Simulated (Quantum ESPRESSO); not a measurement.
# Angle-resolved view of the (110) face of bcc Mo (8-atom slab), part 3 of 4

Wanted: the bands by layer, the work function or ionisation potential, and valence spectra of the (110) face of bcc Mo (8-atom slab).

Quantum ESPRESSO 7.5; DFT, PBEsol, plane waves, ultrasoft GBRV pseudopotentials, scalar-relativistic.

So far, work function, upper face (eV): step 4 (planar potential and vacuum level) 4.67.

## (5) Projected DOS and spectra

projwfc.x splits the states by atom and shell, which the spectra need, since each shell has its own cross section.

projwfc.in reads:

```
&projwfc
  prefix = 'pes'
  outdir = './tmp'
  filpdos = 'pes'
  ngauss = 0
  degauss = 0.01102
  DeltaE = 0.05
  Emin = -18.96
  Emax = 23.04
/
```

Run with:

```bash
$ OMP_NUM_THREADS=1 mpirun -n 4 projwfc.x -in projwfc.in > projwfc.out
```

The program printed:

```text
[banner, memory and clock lines left out]
Program PROJWFC v.7.5 starts

          URL

     ./tmp/pes.save/

     IMPORTANT: XC functional enforced from input :
     Exchange-correlation= PBESOL
                           (   1   4  10   8   0   0   0)
     Any further DFT definition will be discarded
     Please, verify this is what you really want

     Check: negative core charge=   -0.000001

     negative rho (up, down):  3.411E-03 0.000E+00

     Gaussian broadening (read from input): ngauss,degauss=   0    0.011020

     Calling projwave ....
     one sub-group per band group will be used

     linear algebra parallelized on   4 procs

  Problem Sizes
  natomwfc =          104
  nx       =           52
  nbnd     =           65
  nkstot   =           73
  npwx     =         1607
  nkb      =          144

     Atomic states used for projection
     (read from pseudopotential files):

     state #   1: atom   1 (Mo ), wfc  1 (l=0 m= 1)
     state #   2: atom   1 (Mo ), wfc  2 (l=1 m= 1)
     state #   3: atom   1 (Mo ), wfc  2 (l=1 m= 2)
     state #   4: atom   1 (Mo ), wfc  2 (l=1 m= 3)
     state #   5: atom   1 (Mo ), wfc  3 (l=2 m= 1)
     state #   6: atom   1 (Mo ), wfc  3 (l=2 m= 2)
     state #   7: atom   1 (Mo ), wfc  3 (l=2 m= 3)
     state #   8: atom   1 (Mo ), wfc  3 (l=2 m= 4)
     state #   9: atom   1 (Mo ), wfc  3 (l=2 m= 5)
     state #  10: atom   1 (Mo ), wfc  4 (l=0 m= 1)
     state #  11: atom   1 (Mo ), wfc  5 (l=1 m= 1)
     state #  12: atom   1 (Mo ), wfc  5 (l=1 m= 2)
     state #  13: atom   1 (Mo ), wfc  5 (l=1 m= 3)
     state #  14: atom   2 (Mo ), wfc  1 (l=0 m= 1)
     state #  15: atom   2 (Mo ), wfc  2 (l=1 m= 1)
     state #  16: atom   2 (Mo ), wfc  2 (l=1 m= 2)
[...]
state #  97: atom   8 (Mo ), wfc  3 (l=2 m= 2)
     state #  98: atom   8 (Mo ), wfc  3 (l=2 m= 3)
     state #  99: atom   8 (Mo ), wfc  3 (l=2 m= 4)
     state # 100: atom   8 (Mo ), wfc  3 (l=2 m= 5)
     state # 101: atom   8 (Mo ), wfc  4 (l=0 m= 1)
     state # 102: atom   8 (Mo ), wfc  5 (l=1 m= 1)
     state # 103: atom   8 (Mo ), wfc  5 (l=1 m= 2)
     state # 104: atom   8 (Mo ), wfc  5 (l=1 m= 3)

 k =   0.0000000000  0.0000000000  0.0000000000
==== e(   1) =   -50.17612 eV ====
     psi = 0.175*[#  14]+0.175*[#  79]+0.130*[#  27]+0.130*[#  66]+0.096*[#  40]
          +0.096*[#  53]+0.027*[#   1]+0.027*[#  92]+0.016*[#  49]+0.016*[#  62]
          +0.015*[#  36]+0.015*[#  75]+0.014*[#  11]+0.014*[# 102]+0.012*[#  10]
          +0.012*[# 101]+0.010*[#  23]+0.010*[#  88]+0.004*[#  24]+0.004*[#  89]

    |psi|^2 = 1.000
==== e(   2) =   -50.16522 eV ====
     psi = 0.245*[#  14]+0.245*[#  79]+0.107*[#  27]+0.107*[#  66]+0.039*[#   1]
          +0.039*[#  92]+0.034*[#  50]+0.034*[#  63]+0.020*[#  37]+0.020*[#  76]
          +0.017*[#  11]+0.017*[# 102]+0.013*[#  10]+0.013*[# 101]+0.011*[#  40]
          +0.011*[#  53]+0.006*[#  23]+0.006*[#  88]+0.005*[#  36]+0.005*[#  75]

    |psi|^2 = 1.000
==== e(   3) =   -50.11384 eV ====
     psi = 0.217*[#  40]+0.217*[#  53]+0.128*[#  14]+0.128*[#  79]+0.074*[#  37]
          +0.074*[#  76]+0.028*[#   1]+0.028*[#  92]+0.015*[#  50]+0.015*[#  63]
          +0.015*[#  24]+0.015*[#  89]+0.010*[#  27]+0.010*[#  66]+0.006*[#  11]
          +0.006*[# 102]+0.003*[#  10]+0.003*[# 101]+0.002*[#  49]+0.002*[#  62]

    |psi|^2 = 1.000
==== e(   4) =   -50.05196 eV ====
     psi = 0.176*[#  27]+0.176*[#  66]+0.096*[#  40]+0.096*[#  53]+0.082*[#  14]
          +0.082*[#  79]+0.042*[#  50]+0.042*[#  63]+0.037*[#  24]+0.037*[#  89]
          +0.033*[#   1]+0.033*[#  92]+0.026*[#  37]+0.026*[#  76]+0.002*[#  11]
          +0.002*[# 102]+0.001*[#  31]+0.001*[#  70]
    |psi|^2 = 1.000
==== e(   5) =   -49.98941 eV ====
     psi = 0.264*[#  27]+0.264*[#  66]+0.087*[#  40]+0.087*[#  53]+0.041*[#  50]
          +0.041*[#  63]+0.036*[#  24]+0.036*[#  89]+0.031*[#  14]+0.031*[#  79]
          +0.030*[#   1]+0.030*[#  92]+0.004*[#  36]+0.004*[#  75]+0.003*[#  31]
          +0.003*[#  70]
    |psi|^2 = 1.000
==== e(   6) =   -49.92811 eV ====
     psi = 0.316*[#  40]+0.316*[#  53]+0.111*[#  27]+0.111*[#  66]+0.018*[#   1]
          +0.018*[#  92]+0.016*[#  24]+0.016*[#  89]+0.014*[#  37]+0.014*[#  76]
          +0.007*[#  44]+0.007*[#  57]+0.006*[#  49]+0.006*[#  62]+0.004*[#  50]
          +0.004*[#  63]+0.003*[#  14]+0.003*[#  79]+0.003*[#  31]+0.003*[#  70]
          +0.003*[#  36]+0.003*[#  75]
    |psi|^2 = 1.000
==== e(   7) =   -49.84248 eV ====
     psi = 0.347*[#   1]+0.347*[#  92]+0.084*[#  14]+0.084*[#  79]+0.026*[#  24]
[...]
|psi|^2 = 1.000
==== e(   8) =   -49.84199 eV ====
     psi = 0.342*[#   1]+0.342*[#  92]+0.085*[#  14]+0.085*[#  79]+0.025*[#  24]
[...]
+0.004*[#  96]+0.003*[#  18]+0.003*[#  83]
    |psi|^2 = 1.000
==== e(   9) =   -24.84590 eV ====
     psi = 0.147*[#  41]+0.147*[#  54]+0.146*[#  28]+0.146*[#  67]+0.136*[#  15]
[...]
+0.001*[# 102]
    |psi|^2 = 1.000
==== e(  10) =   -24.77328 eV ====
     psi = 0.232*[#  15]+0.232*[#  80]+0.121*[#  28]+0.121*[#  67]+0.111*[#   2]
[...]
+0.001*[#  62]
    |psi|^2 = 1.000
==== e(  11) =   -24.57999 eV ====
     psi = 0.217*[#  41]+0.217*[#  54]+0.128*[#  15]+0.128*[#  80]+0.122*[#   2]
[...]
+0.004*[#  89]+0.001*[#  23]+0.001*[#  88]
    |psi|^2 = 1.000
==== e(  12) =   -24.30208 eV ====
     psi = 0.207*[#  28]+0.207*[#  67]+0.139*[#   2]+0.139*[#  93]+0.104*[#  41]
[...]
|psi|^2 = 1.000
==== e(  13) =   -24.00806 eV ====
     psi = 0.223*[#  28]+0.223*[#  67]+0.152*[#   2]+0.152*[#  93]+0.099*[#  41]
[...]
+0.001*[#  76]+0.001*[#  24]+0.001*[#  89]
    |psi|^2 = 1.000
==== e(  14) =   -23.90299 eV ====
     psi = 0.218*[#  16]+0.218*[#  81]+0.137*[#  29]+0.137*[#  68]+0.090*[#  42]
[...]
+0.004*[#  38]+0.004*[#  77]+0.003*[#  51]+0.003*[#  64]
    |psi|^2 = 1.000
==== e(  15) =   -23.88789 eV ====
     psi = 0.298*[#  16]+0.298*[#  81]+0.116*[#  29]+0.116*[#  68]+0.057*[#   3]
[...]
+0.003*[#  38]+0.003*[#  77]+0.001*[#  12]+0.001*[# 103]
    |psi|^2 = 1.000
==== e(  16) =   -23.80121 eV ====
     psi = 0.288*[#  42]+0.288*[#  55]+0.133*[#  16]+0.133*[#  81]+0.042*[#   3]
[...]
+0.006*[#  25]+0.006*[#  90]+0.001*[#  12]+0.001*[# 103]
    |psi|^2 = 1.000
[...]
+0.002*[#  62]
[...]
+0.002*[# 103]
[...]
+0.002*[#  90]
[...]
+0.002*[#  75]+0.001*[#  24]+0.001*[#  89]
[...]
+0.002*[#  69]
[...]
+0.002*[#  69]
[...]
+0.002*[#  12]+0.002*[# 103]
[...]
+0.003*[#  89]
[...]
+0.023*[#  56]+0.002*[#  17]+0.002*[#  82]
[...]
+0.011*[#  56]+0.002*[#  17]+0.002*[#  82]
[...]
+0.020*[#  65]+0.003*[#  39]+0.003*[#  78]
[...]
+0.010*[#  69]+0.002*[#  39]+0.002*[#  78]
[...]
+0.002*[#  38]+0.002*[#  77]+0.001*[#  42]+0.001*[#  55]
[...]
+0.009*[#  25]+0.009*[#  90]+0.002*[#  38]+0.002*[#  77]
[...]
psi = 0.474*[#   4]+0.474*[#  95]+0.025*[#  13]+0.025*[# 104]
[...]
psi = 0.474*[#   4]+0.474*[#  95]+0.025*[#  13]+0.025*[# 104]
[...]
+0.002*[#   1]+0.002*[#  92]
[...]
+0.001*[#  93]
[...]
+0.001*[#  21]+0.001*[#  86]
[...]
+0.001*[#  99]
[...]
+0.001*[#  67]
[...]
+0.002*[#  41]+0.002*[#  54]
[...]
+0.129*[#  61]+0.054*[#   9]+0.054*[# 100]
[...]
+0.098*[# 100]+0.014*[#  48]+0.014*[#  61]
[...]
+0.097*[# 100]+0.012*[#  35]+0.012*[#  74]
[...]
+0.117*[#  61]+0.035*[#  22]+0.035*[#  87]
[...]
+0.101*[#  61]+0.001*[#  22]+0.001*[#  87]
[...]
+0.079*[#  87]+0.017*[#  35]+0.017*[#  74]
[...]
+0.001*[#  92]
[...]
+0.095*[#  74]+0.012*[#  48]+0.012*[#  61]
[...]
+0.001*[#  23]+0.001*[#  88]
[...]
+0.001*[#  63]
[...]
+0.001*[#  92]
[...]
+0.001*[#  24]+0.001*[#  89]
[...]
+0.001*[#   5]+0.001*[#  96]
[...]
k =   0.0000000000  0.0883883200  0.0000000000
[...]
+0.003*[#  13]+0.003*[# 104]+0.002*[#  10]+0.002*[# 101]
[...]
+0.002*[# 102]+0.003*[# 104]+0.001*[#  26]+0.001*[#  91]
[...]
+0.001*[#  52]+0.001*[#  65]+0.001*[#  49]+0.001*[#  62]
[...]
+0.003*[#  70]+0.003*[#  75]+0.001*[#  52]+0.001*[#  65]
[...]
+0.001*[#  50]+0.001*[#  63]
[...]
+0.001*[#  37]+0.001*[#  76]
[...]
+0.001*[# 102]
[...]
+0.001*[#  17]+0.001*[#  82]
[...]
+0.001*[#  24]+0.001*[#  89]
[...]
+0.004*[#  38]+0.004*[#  77]+0.002*[#  51]+0.002*[#  64]
[...]
+0.003*[#  38]+0.003*[#  77]+0.001*[#  12]+0.001*[# 103]
[...]
+0.006*[#  25]+0.006*[#  90]+0.001*[#  12]+0.001*[# 103]
[...]
+0.002*[#  62]+0.002*[# 101]
[...]
+0.001*[#  23]+0.001*[#  28]+0.001*[#  67]+0.001*[#  88]
[...]
+0.001*[#  49]+0.001*[#  62]
[...]
+0.002*[#  12]+0.002*[# 103]
[...]
+0.002*[#  43]+0.002*[#  56]+0.001*[#  50]+0.001*[#  63]
[...]
+0.004*[#  28]+0.004*[#  67]+0.001*[#  24]+0.001*[#  89]
[...]
+0.002*[#  38]+0.002*[#  77]+0.001*[#  42]+0.001*[#  55]
[...]
+0.001*[#   2]+0.001*[#  93]
[...]
k =   0.0000000000  0.1767766400  0.0000000000
[...]
k =   0.0000000000  0.2651649600  0.0000000000
[...]
+0.002*[#  78]+0.001*[#  31]+0.001*[#  70]
[...]
+0.001*[#  46]+0.001*[#  59]+0.001*[#  72]
[...]
+0.001*[# 101]+0.001*[# 102]
[...]
+0.001*[#  88]+0.001*[#  43]+0.001*[#  56]
[...]
+0.001*[#  36]+0.001*[#  75]
[...]
+0.001*[#  38]+0.001*[#  77]+0.001*[#  22]+0.001*[#  87]
[...]
+0.001*[#  22]+0.001*[#  87]+0.001*[#  38]+0.001*[#  77]
[...]
+0.003*[#  25]+0.003*[#  90]+0.001*[#  48]+0.001*[#  61]
[...]
+0.001*[#  52]+0.001*[#  65]
[...]
+0.002*[#  25]+0.003*[#  51]+0.003*[#  64]+0.002*[#  90]
[...]
+0.002*[#  78]+0.002*[#
[... cut ...]
6]
[...]
+0.002*[#  59]+0.002*[#  70]+0.001*[#  12]+0.001*[# 103]
[...]
+0.002*[#  26]+0.002*[#  48]+0.002*[#  61]+0.002*[#  91]
[...]
+0.001*[#  66]+0.001*[#   1]+0.001*[#  92]
[...]
+0.001*[#  56]+0.001*[# 101]
[...]
+0.001*[#  87]
[...]
+0.001*[#  79]+0.001*[#  89]
[...]
+0.001*[#  37]+0.001*[#  76]+0.001*[#  94]
[...]
+0.001*[#  68]+0.001*[#   1]
[...]
+0.001*[#  28]+0.001*[#  67]+0.001*[#  81]+0.001*[#  95]
[...]
+0.001*[#  55]+0.001*[#  95]
[...]
+0.001*[#  80]
[...]
+0.001*[#  23]+0.001*[#  88]+0.001*[#  95]
[...]
+0.001*[# 101]
[...]
+0.001*[#  85]
[...]
+0.002*[#  62]
[...]
|psi|^2 = 0.998
==== e(  63) =    13.00669 eV ====
     psi = 0.156*[#  21]+0.156*[#  86]+0.131*[#   5]+0.131*[#  96]+0.037*[#  19]
[...]
+0.002*[#  74]+0.002*[# 101]+0.002*[# 103]
    |psi|^2 = 0.998
==== e(  64) =    13.04089 eV ====
     psi = 0.162*[#  21]+0.162*[#  86]+0.075*[#  46]+0.075*[#  59]+0.050*[#   5]
[...]
+0.001*[#  84]
    |psi|^2 = 0.997
==== e(  65) =    13.17960 eV ====
     psi = 0.128*[#  20]+0.128*[#  85]+0.091*[#  33]+0.091*[#  72]+0.060*[#  21]
[...]
+0.002*[#  12]+0.002*[# 103]
    |psi|^2 = 0.998

 k =  -0.5000000000  0.6187182400  0.0000000000
==== e(   1) =   -49.94858 eV ====
     psi = 0.406*[#  14]+0.406*[#  79]+0.029*[#  27]+0.029*[#  66]+0.022*[#  25]
[...]
+0.001*[#  32]
    |psi|^2 = 1.000
==== e(   2) =   -49.94851 eV ====
     psi = 0.409*[#  14]+0.409*[#  79]+0.028*[#  27]+0.028*[#  66]+0.022*[#  25]
[...]
+0.001*[#  11]+0.001*[#  92]+0.001*[# 102]+0.001*[#  32]+0.001*[#  71]

    |psi|^2 = 1.000
==== e(   3) =   -49.91813 eV ====
     psi = 0.204*[#  27]+0.204*[#  66]+0.199*[#  40]+0.199*[#  53]+0.035*[#  51]
          +0.035*[#  64]+0.030*[#  14]+0.030*[#  79]+0.014*[#  38]+0.014*[#  77]
          +0.006*[#  36]+0.006*[#  75]+0.005*[#  49]+0.005*[#  62]+0.001*[#  32]
          +0.001*[#  37]+0.001*[#  71]+0.001*[#  76]
    |psi|^2 = 1.000
==== e(   4) =   -49.91267 eV ====
     psi = 0.363*[#  27]+0.363*[#  66]+0.055*[#  40]+0.055*[#  53]+0.036*[#  14]
          +0.036*[#  79]+0.016*[#  38]+0.016*[#  77]+0.010*[#  36]+0.010*[#  75]
          +0.007*[#  51]+0.007*[#  64]+0.002*[#  45]+0.002*[#  50]+0.002*[#  58]
          +0.002*[#  63]+0.001*[#  19]+0.001*[#  23]+0.001*[#  49]+0.001*[#  62]
          +0.001*[#  24]+0.001*[#  84]+0.001*[#  88]+0.001*[#  89]
    |psi|^2 = 1.000
==== e(   5) =   -49.89952 eV ====
     psi = 0.235*[#  40]+0.235*[#  53]+0.221*[#  27]+0.221*[#  66]+0.011*[#  14]
          +0.011*[#  79]+0.010*[#  51]+0.010*[#  64]+0.006*[#  36]+0.006*[#  49]
          +0.006*[#  62]+0.006*[#  75]+0.003*[#  45]+0.003*[#  58]+0.002*[#  50]
          +0.002*[#  63]
```

Run time: 5.3 s. Hardware: 4 MPI ranks of Arm Neoverse V2, shared host; 22 s of CPU time.

Numbers from this step:

- zero of energy: Fermi level
- share of occupied states in no projected shell: 0.0025 of the occupied states in the window
- DOS at the Fermi level: 5.542 states/eV/cell

The DOS has structure finer than the step of the table below, so its rows give means over 1 eV, whole bins alone (the curve runs from -8.93 to -0.129 eV). Peaks (eV: height): total -4.0: 11, -3.0: 14, -1.7: 14.3; Mo 4d -3.9: 8.64, -3.0: 13, -1.7: 11.6; Mo 5p -4.2: 1.41, -1.7: 2.24; Mo 5s -4.9: 1.37, -1.7: 0.392.

Table of DOS by E, zero at the Fermi level; means over each step; values in states/eV/cell:

```csv
E (eV),total,Mo 4d,Mo 5p,Mo 5s
-8,1.7e-5,0,0,1.6e-5
-7,0.193,0.00110,0.0382,0.153
-6,0.694,0.0456,0.246,0.402
-5,5.87,3.89,0.925,1.06
-4,9.84,7.67,1.25,0.915
-3,11.5,10.6,0.779,0.144
-2,10.2,8.63,1.33,0.243
-1,7.03,5.41,1.36,0.231
```

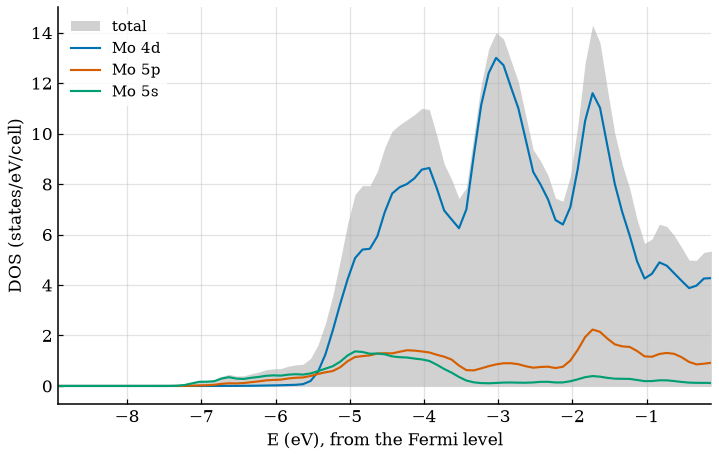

DOS against E.

This run's widths, added to any smearing of the DOS itself: Gaussian 0.6 eV, Lorentzian 0.1 eV. Intensity against binding energy, zero at the Fermi level; values in % of the maximum within 13 eV:

```csv
binding energy (eV),21.2 eV,150 eV,1486.7 eV,2984.3 eV,9251.7 eV
-1,0.855,0.918,0.828,0.840,0.847
0,23.0,25.3,21.8,22.0,21.4
1,54.5,60.4,51.6,52.2,53.2
2,78.5,80.2,78.3,79.2,75.6
3,99.2,98.9,99.4,99.5,88.5
4,72.2,74.5,74.6,78.4,95.9
5,35.3,35.5,39.7,44.6,72.1
6,1.76,2.58,3.06,4.98,17.8
7,0.476,0.760,0.911,1.59,6.32
8,0.256,0.270,0.278,0.310,0.500
```

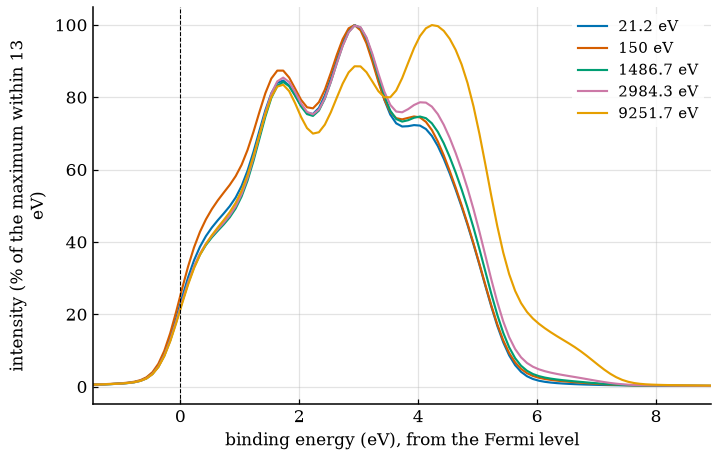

Intensity, plotted against binding energy.

Maxima picked by a test of local sharpness, so broad peaks and shoulders can be missing; peaks within 0.45 eV of a curve's cut are left out. Valence peaks, by row:

```csv
photon energy (eV),binding energy (eV),height (% of the maximum within 13 eV),main shell,its share (%)
21.2,3.954,72.33,Mo 4d,99.56
21.2,2.954,100,Mo 4d,99.82
21.2,1.704,84.72,Mo 4d,99.58
150,3.954,74.71,Mo 4d,96.13
150,2.904,100,Mo 4d,99.19
150,1.654,87.62,Mo 4d,98.28
1487,4.004,74.65,Mo 4d,95.13
1487,2.954,100,Mo 4d,98.83
1487,1.704,84.22,Mo 4d,97.3
2984,4.054,78.68,Mo 4d,88.83
2984,2.954,100,Mo 4d,97.45
2984,1.704,85.45,Mo 4d,94.25
9252,4.254,100,Mo 4d,54.78
9252,2.954,88.75,Mo 4d,89.18
9252,1.704,83.61,Mo 4d,78.05
```

Shapes are the site's partial DOS without matrix elements, which overweights lines from ligand s bands. Table of intensity, Mo L-beta2 by emission energy less the core level's binding energy, zero at the Fermi level; read off at these points:

```csv
emission energy less the core level's binding energy (eV),"intensity, Mo L-beta2 (% of the unpolarised maximum)"
-8.50,5.49
-8.00,6.78
-7.50,8.60
-7.00,11.3
-6.50,15.7
-6.00,23.0
-5.50,35.3
-5.00,52.5
-4.50,69.9
-4.00,83.5
-3.50,93.5
-3.00,99.7
-2.83,100.0
-2.50,97.9
-2.00,92.0
-1.50,82.3
-1.00,68.0
-0.50,52.9
0.00,37.9
0.50,25.1
1.00,16.8
```

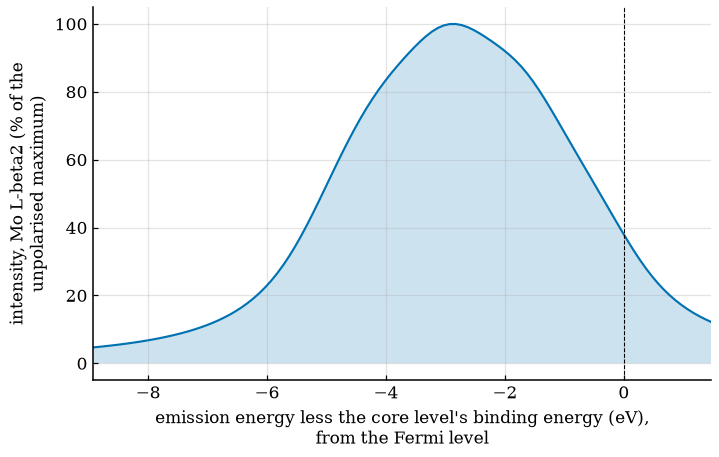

Intensity, Mo L-beta2 against emission energy less the core level's binding energy.

Sums over each group's atoms; left-over states aren't shared out by site. Site centres, by row:

```csv
group,element,shell,occupied states,centre of occupied part (eV),centre up to the window's top (eV)
layer 1,Mo,5s,0.4413,-3.452,-3.468
layer 1,Mo,5p,0.7192,-2.229,-2.265
layer 1,Mo,4d,4.846,-2.319,-2.339
layer 2,Mo,5s,0.3881,-4.596,-4.6
layer 2,Mo,5p,0.8215,-2.976,-2.987
layer 2,Mo,4d,4.784,-2.996,-3.008
layer 3,Mo,5s,0.3875,-4.478,-4.481
layer 3,Mo,5p,0.8262,-2.902,-2.911
layer 3,Mo,4d,4.785,-2.803,-2.815
middle,Mo,5s,0.7767,-4.446,-4.448
middle,Mo,5p,1.673,-2.837,-2.849
middle,Mo,4d,9.542,-2.797,-2.809
other layers,Mo,5s,1.217,-4.143,-4.153
other layers,Mo,5p,2.367,-2.723,-2.743
other layers,Mo,4d,14.41,-2.704,-2.719
```

Recipe: projected DOS times atomic cross section and asymmetry factor (unpolarised light, 90° from the beam), occupied states only, Fermi edge at 20 K, a Lorentzian width of 0.1 eV growing by 0 eV per eV of binding energy, and a resolution of 0.6 eV. Each atom is damped by exp[−depth/(λ cos θ)], θ = 60° from the normal, λ from the universal curve. Curves are cut 10 eV under the photon energy, above any shell that the free atom's threshold puts out of reach, or at the lower edge of the window: 9 eV at 21.2 eV, 9 eV at 150 eV, 9 eV at 1486.7 eV, 9 eV at 2984.3 eV and 9 eV at 9251.7 eV. Matrix elements of the solid and inelastic losses aren't modelled, nor non-dipole terms, which matter above 3 keV.

How the area divides among the shells (%):

```csv
shell,21.2 eV,150 eV,1486.7 eV,2984.3 eV,9251.7 eV
Mo 5s,0.0,2.1,2.4,5.8,27.6
Mo 5p,0.4,0.8,1.6,3.0,6.8
Mo 4d,99.6,97.1,96.1,91.2,65.6
```

At the Fermi level the DOS is 5.54 states/eV a cell, and on the broadened curves Mo 4d holds 80 % of the total there.

[end of part 3 of 4]

[Logs are printed without paths, hosts, clocks, repeated set-up lines and the standing remarks that a program may print on its own settings, such as how far it seeks lower states.]

[Hosts, paths, dates, database ids (printed as entryN), source tags and the programs' standing remarks are cut or masked in the printed files.]

[Maps of the electrostatic potential energy from the unnamed code leave out the sawtooth potential of an applied field or a dipole correction, so their vacuum need not be flat; work functions include it.]
